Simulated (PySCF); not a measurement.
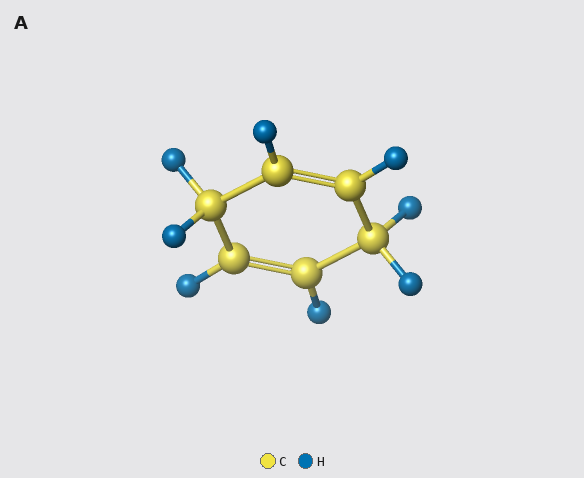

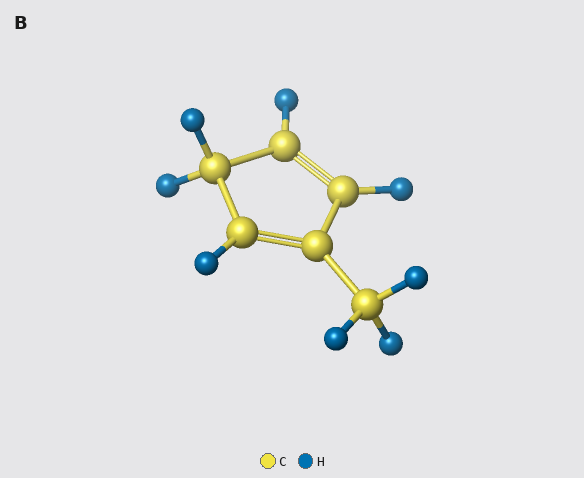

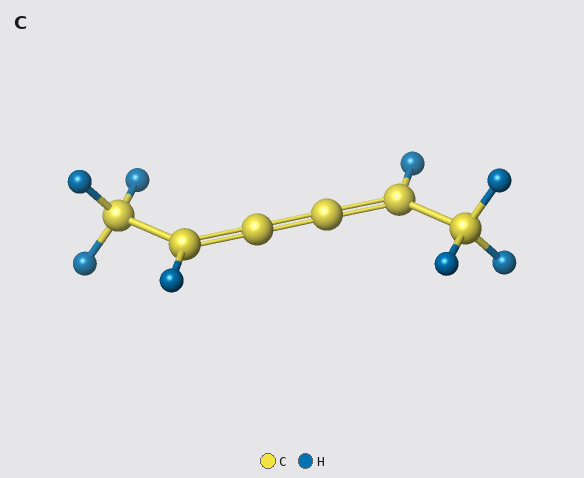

3 stationary structures of one formula. Geometries: PBE0-D3(BJ)/def2-SVP. Electronic energies: PBE0-D3(BJ)/def2-SVP (PySCF 2.14.0), without zero-point energy. No frequency run is at hand to confirm each as a minimum.

**How are they related?**

They are constitutional isomers of C6H8: A `C1=CCC=CC1`, B `CC1=CCC=C1`, C `CC=C=C=CC`.

**Rank them by energy, lowest first.**

B is lowest; A lies 6.1 kJ/mol above it, C lies 174.6 kJ/mol above it.

Timing: 3 timed runs behind this (PBE0-D3(BJ)/def2-SVP geometry optimisation; inputs of 14 atoms) took 16 to 28 s of wall time each, on one thread (processor not recorded).
